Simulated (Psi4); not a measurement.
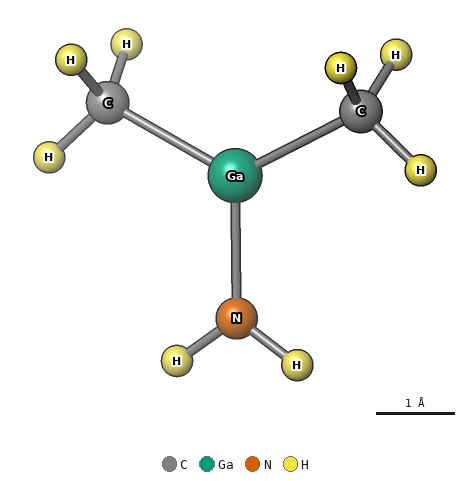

*The input geometry (ball-and-stick view, seen at a tilt). Sticks mark near contacts.*

## C$_{2}$H$_{8}$GaN (charge +1): single-point calculation

The run: single-point calculation of C$_{2}$H$_{8}$GaN, charge +1, multiplicity 2. Method and program: PBE/def2-SVPD, UKS (Psi4 1.11).

The run did not end well. The geometry was optimised with PBE/def2-SVPD.

### Input (c2h8gan.dat)
```
memory 1.6 GB

molecule {
  1 2
  C     -0.495967     1.808998    -0.383137
  Ga    -0.075769    -0.094869    -0.050137
  C      1.445379    -0.810428     0.992101
  N     -1.223172    -1.333323    -0.789326
  H     -1.403113     1.930583    -1.004890
  H     -0.656255     2.346824     0.572679
  H      0.347201     2.311672    -0.897781
  H      1.421027    -0.428989     2.032471
  H      1.439168    -1.916280     1.028434
  H      2.408695    -0.483564     0.551951
  H     -2.042844    -1.098272    -1.347676
  H     -1.121013    -2.342886    -0.693356
  units angstrom
  symmetry c1
}

set reference uks

energy('pbe/def2-SVPD')
print_variables()
```

Machine: 1 thread of Intel Xeon (Granite Rapids), 64 GiB of memory available, shared host.

Command:
```bash
psi4 -i c2h8gan.dat -o c2h8gan.out -n 1
```

### The program's output
```
Psi4 1.11 release

   => Loading Basis Set <=

    Name: DEF2-SVPD
    Role: ORBITAL
    Keyword: BASIS

         ---------------------------------------------------------
                                   SCF
                              UKS Reference
                        1 Threads,   1525 MiB Core
         ---------------------------------------------------------

  ==> Geometry <==

    Molecular point group: c1
    Full point group: C1

    Geometry (in Angstrom), charge = 1, multiplicity = 2:

       Center              X                  Y                   Z               Mass
    ------------   -----------------  -----------------  -----------------  -----------------
         C           -0.404119091302     1.921224767258    -0.322633095030    12.000000000000
         GA           0.016078908698     0.017357767258     0.010366904970    68.925573500000
         C            1.537226908698    -0.698201232742     1.052604904970    12.000000000000
         N           -1.131324091302    -1.221096232742    -0.728822095030    14.003074004430
         H           -1.311265091302     2.042809767258    -0.944386095030     1.007825032230
         H           -0.564407091302     2.459050767258     0.633182904970     1.007825032230
         H            0.439048908698     2.423898767258    -0.837277095030     1.007825032230
         H            1.512874908698    -0.316762232742     2.092974904970     1.007825032230
         H            1.531015908698    -1.804053232742     1.088937904970     1.007825032230
         H            2.500542908698    -0.371337232742     0.612454904970     1.007825032230
         H           -1.950996091302    -0.986045232742    -1.287172095030     1.007825032230
         H           -1.029165091302    -2.230659232742    -0.632852095030     1.007825032230

  Running in c1 symmetry.

  Rotational constants: A =      0.18568  B =      0.15663  C =      0.08779 [cm^-1]
  Rotational constants: A =   5566.66006  B =   4695.58566  C =   2631.84158 [MHz]
  Nuclear repulsion =  274.957076173147698

  Charge       = 1
  Multiplicity = 2
  Electrons    = 57
  Nalpha       = 29
  Nbeta        = 28

  ==> Algorithm <==

  SCF Algorithm Type is DF.
  DIIS enabled.
  MOM disabled.
  Fractional occupation disabled.
  Guess Type is SAD.
  Energy threshold   = 1.00e-06
  Density threshold  = 1.00e-06
  Integral threshold = 1.00e-12

  ==> Primary Basis <==

  Basis Set: DEF2-SVPD
    Blend: DEF2-SVPD
    Number of shells: 70
    Number of basis functions: 162
    Number of Cartesian functions: 172
    Spherical Harmonics?: true
    Max angular momentum: 2

  ==> DFT Potential <==

   => LibXC <=

    Version 7.1.2

   => Composite Functional: PBE <=

    PBE GGA Exchange-Correlation Functional

    Deriv               =              1
    GGA                 =           TRUE
    Meta                =          FALSE

    Exchange Hybrid     =          FALSE
    MP2 Hybrid          =          FALSE

   => Exchange Functionals <=

    1.0000     XC_GGA_X_PBE

   => Correlation Functionals <=

    1.0000     XC_GGA_C_PBE

   => LibXC Density Thresholds  <==

    XC_GGA_C_PBE:  1.00E-12
    XC_GGA_X_PBE:  1.00E-15

   => Molecular Quadrature <=

    Radial Scheme          =       TREUTLER
    Pruning Scheme         =           NONE
    Nuclear Scheme         =       TREUTLER

    Blocking Scheme        =         OCTREE
    BS radius alpha        =              1
    Pruning alpha          =              1
    Radial Points          =             75
    Spherical Points       =            302
    Total Points           =         259864
    Total Blocks           =           1965
    Max Points             =            256
    Max Functions          =            160
    Weights Tolerance      =       1.00E-15

   => Loading Basis Set <=

    Name: (DEF2-SVPD AUX)
    Role: JKFIT
    Keyword: DF_BASIS_SCF

  ==> Integral Setup <==

  DFHelper Memory: AOs need 0.133 GiB; user supplied 0.177 GiB.
  SCF_SUBTYPE=INCORE selected. In-core MEM_DF algorithm will be used.
  Using in-core AOs.

  ==> MemDFJK: Density-Fitted J/K Matrices <==

    J tasked:                   Yes
    K tasked:                    No
    wK tasked:                   No
    Memory [MiB]:               180
    Algorithm:                 Core
    Schwarz Cutoff:           1E-12
    Mask sparsity (%):       1.0364
    Fitting Condition:        1E-10

   => Auxiliary Basis Set <=

  Basis Set: (DEF2-SVPD AUX)
    Blend: DEF2-UNIVERSAL-JKFIT
    Number of shells: 183
    Number of basis functions: 637
    Number of Cartesian functions: 802
    Spherical Harmonics?: true
    Max angular momentum: 5

  Cached 100.0% of DFT collocation blocks in 0.941 [GiB].

  Minimum eigenvalue in the overlap matrix is 1.2117356736E-04.
  Reciprocal condition number of the overlap matrix is 1.3948232886E-05.
    Using symmetric orthogonalization.

  ==> Pre-Iterations <==

  SCF Guess: Superposition of Atomic Densities via on-the-fly atomic UHF (no occupation information).

   -------------------------
    Irrep   Nso     Nmo
   -------------------------
     A        162     162
   -------------------------
    Total     162     162
   -------------------------

  ==> Iterations <==

                           Total Energy        Delta E     RMS |[F,P]|

   @DF-UKS iter SAD: -2056.19198968442834   -2.05619e+03   0.00000e+00
   @DF-UKS iter   1: -2057.39050785022664   -1.19852e+00   1.71589e-02 DIIS/ADIIS
   @DF-UKS iter   2: -2001.14840626427258    5.62421e+01   5.13773e-02 DIIS/ADIIS
   @DF-UKS iter   3: -2058.97107579057820   -5.78227e+01   6.58151e-03 DIIS/ADIIS
   @DF-UKS iter   4: -2058.95581665465170    1.52591e-02   6.04350e-03 DIIS/ADIIS
   @DF-UKS iter   5: -2059.37645588536043   -4.20639e-01   2.97421e-03 DIIS/ADIIS
   @DF-UKS iter   6: -2059.43189894571606   -5.54431e-02   2.13546e-03 DIIS/ADIIS
   @DF-UKS iter   7: -2059.45719185167127   -2.52929e-02   1.61414e-03 DIIS/ADIIS
   @DF-UKS iter   8: -2059.46036979303835   -3.17794e-03   1.61524e-03 DIIS/ADIIS
   @DF-UKS iter   9: -2059.47866505427419   -1.82953e-02   1.27462e-03 DIIS/ADIIS
[... 81 lines of further cycles ...]
   @DF-UKS iter  91: -2059.42526414853592    1.04026e-02   2.15328e-03 DIIS/ADIIS
   @DF-UKS iter  92: -2059.45704571807300   -3.17816e-02   1.68357e-03 DIIS/ADIIS
   @DF-UKS iter  93: -2059.48168932680437   -2.46436e-02   1.19439e-03 DIIS/ADIIS
   @DF-UKS iter  94: -2059.42118948999951    6.04998e-02   2.17828e-03 DIIS/ADIIS
   @DF-UKS iter  95: -2059.42084883815460    3.40652e-04   2.18093e-03 DIIS/ADIIS
   @DF-UKS iter  96: -2059.42662147628607   -5.77264e-03   2.09949e-03 DIIS/ADIIS
   @DF-UKS iter  97: -2059.42618257828644    4.38898e-04   2.10630e-03 DIIS/ADIIS
   @DF-UKS iter  98: -2059.40964447041279    1.65381e-02   2.32624e-03 DIIS/ADIIS
   @DF-UKS iter  99: -2059.40371269287789    5.93178e-03   2.40625e-03 DIIS/ADIIS
   @DF-UKS iter 100: -2059.39790839582474    5.80430e-03   2.47635e-03 DIIS/ADIIS

PsiException: Could not converge SCF iterations in 100 iterations.

  Failed to converge.

psi4.driver.p4util.exceptions.SCFConvergenceError: Could not converge SCF iterations in 100 iterations.

Printing out the relevant lines from the Psithon --> Python processed input file:
      units angstrom
      symmetry c1
    """)
    core.IO.set_default_namespace("")
    core.set_global_option("REFERENCE", "uks")
--> energy('pbe/def2-SVPD')
    print_variables()

!-------------------------------------------------------!
!                                                       !
!  Could not converge SCF iterations in 100 iterations. !
!                                                       !
!-------------------------------------------------------!

    Psi4 run time: 0:02:07.02
```

### Outcome

```json
{"quantity": "outcome", "value": "not converged"}
{"quantity": "wall time", "value": "2.1 min"}
{"quantity": "peak memory", "value": "1.3 GiB"}
```

The run did not converge: “Could not converge SCF iterations in 100 iterations.” Its last values are not results.
